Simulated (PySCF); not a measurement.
## EPR calculation, with input and output: C₄HF₂N₂

The run: EPR calculation of C₄HF₂N₂, multiplicity 2, SMILES Fc1c[c]nc(F)n1. Method and program: UKS B3LYP, pcH-1 on C F H N, non-relativistic, mean-field spin-orbit, GIAO (PySCF 2.14.0).

It belongs to a series of runs on one base structure; here: H removed from aryl C.

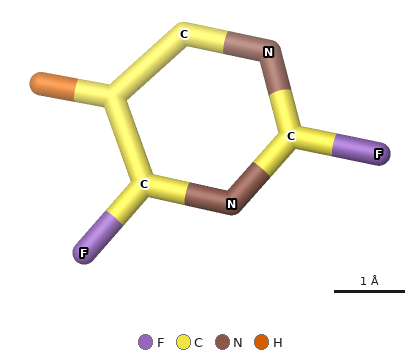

The structure as given in the input (stick view, seen at a tilt).

Input file:
```
{"job": {"kind": "epr", "basis": "pcH-1"}, "charge": 0, "multiplicity": 2}
F     -1.861885    -1.430051    -0.037062
C     -0.827312    -0.604195    -0.019276
C     -1.043055     0.774757    -0.081989
C      0.128553     1.494425    -0.053415
N      1.300345     0.965017     0.022433
C      1.393675    -0.347285     0.076742
F      2.590668    -0.880571     0.153900
N      0.364407    -1.158432     0.058748
H     -2.031834     1.192328    -0.145260
```

The first line tells a small driver script what to run in PySCF; the rest is the geometry in Å.

Launched with:
```bash
OMP_NUM_THREADS=1 python <driver script> task.json out
```

Log:
```
UKS, coarse grid
  cycle   1  E = -462.03097392  |g| = 5.70e-01
  cycle   2  E = -461.88460982  |g| = 8.91e-01
  cycle   3  E = -462.14784062  |g| = 4.78e-02
  cycle   4  E = -462.14765786  |g| = 5.51e-02
  cycle   5  E = -462.14896087  |g| = 7.56e-03
  cycle   6  E = -462.14899315  |g| = 5.01e-03
  cycle   7  E = -462.14900822  |g| = 1.70e-03
  cycle   8  E = -462.14901133  |g| = 9.14e-04
UKS, final grid
  cycle   1  E = -462.14901401  |g| = 1.27e-03
  cycle   2  E = -462.14901300  |g| = 2.14e-03
  cycle   3  E = -462.14901485  |g| = 2.94e-04
  cycle   4  E = -462.14901492  |g| = 1.47e-04
  cycle   5  E = -462.14901498  |g| = 9.63e-05
  cycle   6  E = -462.14901499  |g| = 3.03e-05
  cycle   7  E = -462.14901499  |g| = 8.07e-06
E = -462.14901499 Eh   <S^2> = 0.7548 (exact 0.7500)
g shifts (ppm)      1          2          3
  rmc          -203       -203       -203
  gc             17         30        -82
  oz_so       -1336         17       1168
  total       -1523       -157        883
hyperfine (MHz)  atom isotope    a_iso     a_fc   dipolar eigenvalues
    0   19F      77.93      77.93    -28.41    -28.26     56.67
    1   13C      50.73      50.73     -3.37     -2.79      6.17
    2   13C      78.30      78.30    -15.14     -6.32     21.46
    3   13C     581.03     581.03    -64.93    -53.36    118.29
    4   14N     102.64     102.64     -7.92     -4.67     12.59
    5   13C      93.86      93.86     -7.69     -5.63     13.32
    6   19F      -9.79      -9.79     -4.31      0.66      3.64
    7   14N      -1.39      -1.39     -2.64      0.04      2.60
    8    1H      20.34      20.34     -7.23     -5.50     12.73
```

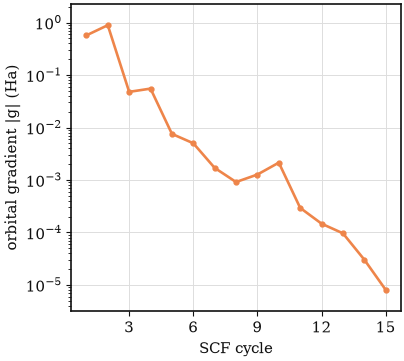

Convergence of the self-consistent field: orbital gradient |g| against the SCF cycle. All cycles printed in the log are drawn one after another.

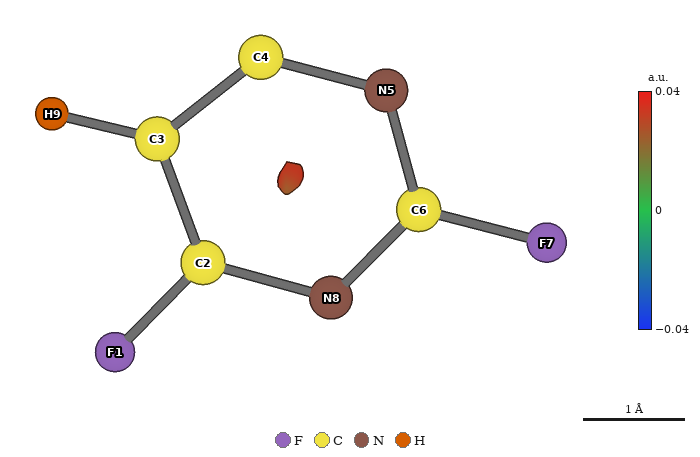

Non-covalent interaction (NCI) plot: the surface where the reduced density gradient is 0.4, for densities under 0.05 a.u., coloured by sign(λ₂)ρ; seen at a tilt.

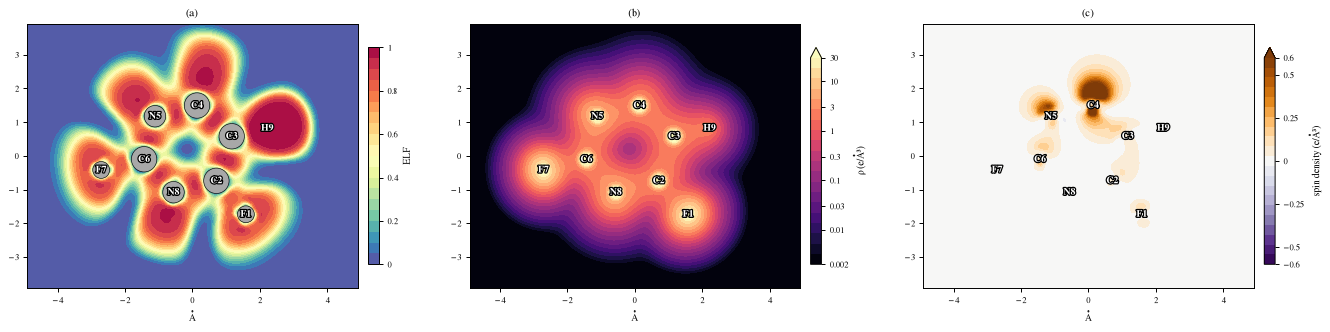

(a) electron localisation function; (b) electron density; (c) spin density (α minus β) on the molecular plane. Grey discs, where drawn, cover atomic cores. The section cuts through F, C, N and H sites. C–N (1.29 Å): ρ is about 2.7 e/Å³ halfway; the ELF peaks at about 0.90 between the atoms (a multiple bond by its length, whose ELF region spreads away from the axis). The unpaired spin (1 electron) lies mostly on C4 (about 0.7) and N5 (about 0.2), in electrons by Hirshfeld's partition.

Results in brief:

| quantity | value |
| --- | --- |
| outcome | converged |
| total energy | −462.149015 hartree |
| ⟨S²⟩ | 0.755 |
| isotropic g | 2.0021 |
| hardware | 1 CPU thread, shared host |
| wall time | 36 s |
| peak memory | 0.74 GiB |

Hardware used: one thread of Arm Neoverse V2. The machine was shared with other jobs.
